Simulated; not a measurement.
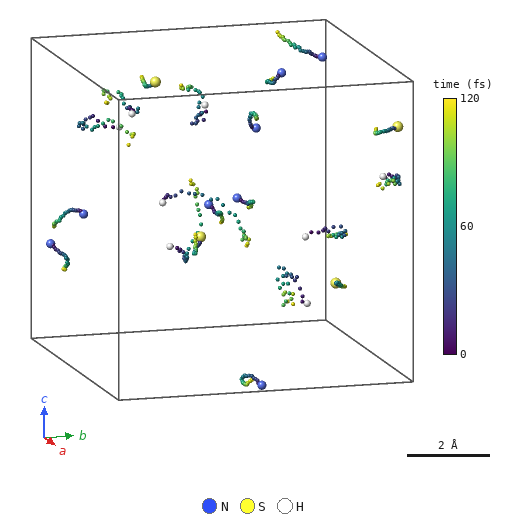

Molecular dynamics of a periodic cell with 4 N2 + 4 SH2 at 0.971 g/cm³, 120 fs long. Dots mark each atom's position at evenly spaced times, coloured by time; spheres stand at the starting positions. Seen slightly off an axis in the simulation cell.

The calculation used DFT PBE-D3(BJ), scalar-relativistic, plane waves, PAW. Run with plane-wave cutoff 420 eV; k-point mesh 1 × 1 × 1; Fermi-Dirac smearing 0.02 eV; low-accuracy preset; Langevin thermostat (NVT); set temperature 700 K; time step 0.5 fs; friction 0.02 per fs.

Q: Describe the motion.

A: Root-mean-square distances from the starting positions over the second half, with the common drift of all atoms taken out: H 1.24 Å, N 0.66 Å, S 0.42 Å. The heavy atoms stay within a fraction of a molecule's size of their starting places, while the hydrogen atoms travel further, as molecules turn; so short a run doesn't tell a liquid from a solid.

Limits of the set-up: the program's low-accuracy preset was used; the periodic images lie only 7.5 Å apart, so the values are limited by the cell's size.

Time and hardware: the PBE-D3(BJ) dynamics run behind this (20 atoms in its input) took 7.7 min (wall time) on one thread of Arm Neoverse V2, with a peak memory of 0.5 GiB. The host was shared, so the time is rough. The program was a development build.
